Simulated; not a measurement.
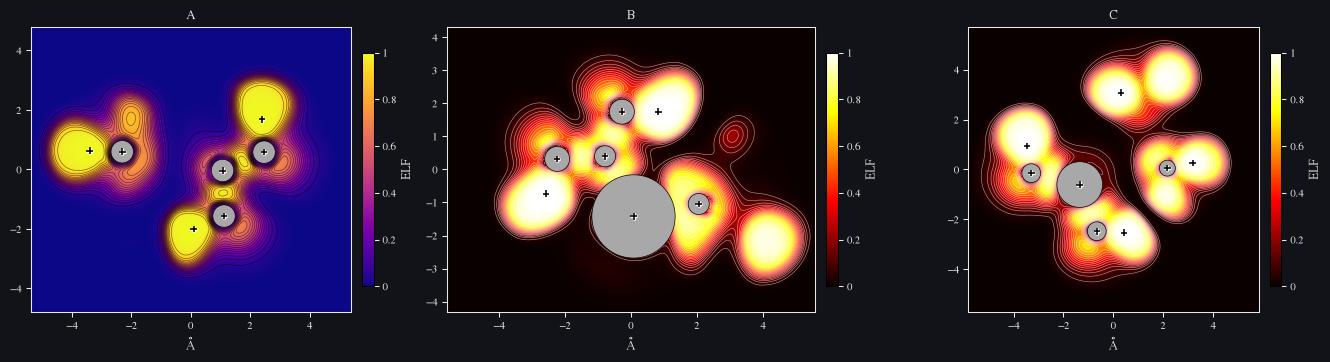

The electron localisation function of 3 systems, each on a plane through atoms (crosses mark nuclei in the plane; grey discs cover the cores).

The calculation used RKS PBE0-D4/def2-TZVP.

System 1: C4H12Cl2N2Zr, the plane of atoms Zr1, C4 and N2. Geometry: r2SCAN-D4/def2-SVP; core potentials replace the inner electrons of Zr.

```xyz
21

Zr   -1.0020   -0.4156   -0.7611
N    -0.8671   -0.2487    1.2415
C     0.1601    0.2215    2.1409
C    -2.0649   -0.7206    1.9126
H    -0.1979    1.0717    2.7554
H     1.0418    0.5631    1.5775
H     0.4859   -0.5750    2.8401
H    -2.8196   -1.0661    1.1794
H    -1.8549   -1.5769    2.5828
H    -2.5449    0.0789    2.5110
N     0.7364    0.3253   -1.4473
C     1.8723   -0.5263   -1.1431
C     1.0644    1.5122   -2.2065
H     2.3673   -0.9005   -2.0607
H     1.5533   -1.4157   -0.5654
H     2.6322    0.0032   -0.5342
H     0.1588    2.1065   -2.4019
H     1.7840    2.1542   -1.6609
H     1.5218    1.2551   -3.1821
Cl   -2.8354    0.9107   -1.5243
Cl   -1.1916   -2.7570   -1.2535
```

System 2: C6H16GeO (GeMe3(OiPr)), the plane of atoms C15, C17 and H22. Geometry: PBE-D4/def2-SVP; not at a stationary point (largest force 0.6 eV/Å).

```xyz
24

Ge    0.9565    0.7716   -0.0463
C     1.0504    0.8135    1.9188
H     0.0432    0.9151    2.3687
H     1.6631    1.6781    2.2453
H     1.5195   -0.1130    2.3049
C     2.7154    0.5612   -0.8778
H     3.3308    1.4718   -0.7337
H     2.5965    0.3822   -1.9648
H     3.2477   -0.3040   -0.4369
C     0.0291    2.3521   -0.7664
H    -0.2388    2.1766   -1.8275
H     0.6896    3.2416   -0.7129
H    -0.8986    2.5700   -0.2021
O     0.0915   -0.7421   -0.5655
C    -1.0077   -1.2947    0.1466
C    -1.1981   -2.7226   -0.3644
C    -2.2782   -0.4534   -0.0198
H    -0.7719   -1.3487    1.2410
H    -1.4342   -2.7072   -1.4487
H    -2.0220   -3.2387    0.1695
H    -0.2662   -3.3058   -0.2278
H    -2.1498    0.5639    0.4037
H    -2.5243   -0.3452   -1.0968
H    -3.1435   -0.9223    0.4929
```

System 3: C6H24Ga3N3 ((Me2Ga-mu-NH2)3), the plane of atoms C10, Ga9 and C11. Geometry: PBE-D4/def2-SVP; not at a stationary point (largest force 0.6 eV/Å).

```xyz
36

Ga    0.9834    0.4168    1.6887
C     2.2985   -0.9092    2.3829
C     0.6129    2.1422    2.6135
N    -0.7707   -0.5679    1.3869
Ga   -0.9607   -1.7981   -0.2201
C     0.7115   -2.8508   -0.4739
C    -2.7692   -2.6347   -0.1095
N    -1.0168   -0.4203   -1.7173
Ga   -0.0607    1.3673   -1.5292
C     0.7910    1.7737   -3.2877
C    -1.3330    2.6013   -0.6198
N     1.4300    0.8486   -0.2482
H     3.3043   -0.4504    2.4837
H     2.0065   -1.2680    3.3924
H     2.3936   -1.7963    1.7251
H     1.5332    2.7590    2.6887
H     0.2600    1.9645    3.6510
H    -0.1559    2.7470    2.0918
H    -1.5446    0.1131    1.3761
H    -0.9514   -1.1397    2.2260
H     0.6008   -3.5582   -1.3218
H     0.9483   -3.4535    0.4268
H     1.5964   -2.2150   -0.6837
H    -2.9912   -3.2330   -1.0178
H    -3.5731   -1.8763   -0.0031
H    -2.8448   -3.3224    0.7587
H    -2.0046   -0.2152   -1.9287
H    -0.6661   -0.8834   -2.5687
H     1.4240    2.6838   -3.2310
H     0.0267    1.9579   -4.0714
H     1.4369    0.9416   -3.6386
H    -1.8324    2.1383    0.2563
H    -0.8185    3.5148   -0.2574
H    -2.1273    2.9292   -1.3220
H     2.1037    1.6295   -0.2419
H     1.9592    0.0638   -0.6566
```

### Which map belongs to which system?

Panel A is system 2, C6H16GeO: the plane holds C and H. C–C (1.53 Å): the ELF peaks at about 0.95 between the atoms, as expected for a covalent bond. Panel B is system 1, C4H12Cl2N2Zr: the plane holds Zr, N, C and H. C–N (1.44 Å): the ELF peaks at about 0.90 between the atoms, as expected for a shared electron pair. Panel C is system 3, C6H24Ga3N3: the plane holds N, Ga, C and H. C–Ga (1.99 Å): the ELF peaks at about 0.90 in the valence shell of C, 0.7 Å from its nucleus, and is about 0.55 at the midpoint.

Run times: 3 timed runs behind this (PBE0-D4/def2-TZVP single point; inputs of 21 to 36 atoms) needed 3.4 to 6 s of wall time each, on one NVIDIA H100 GPU, with 2 threads of AMD EPYC 7R13. Launch command of the longest: `dft run in.yaml --threads 2 --pin off --events-out ev --progress --plain --max-ram 32768MiB --backend cuda --devices 0, --max-vram 18GiB`. The hosts and some GPUs were shared with other jobs. The program was a development build.
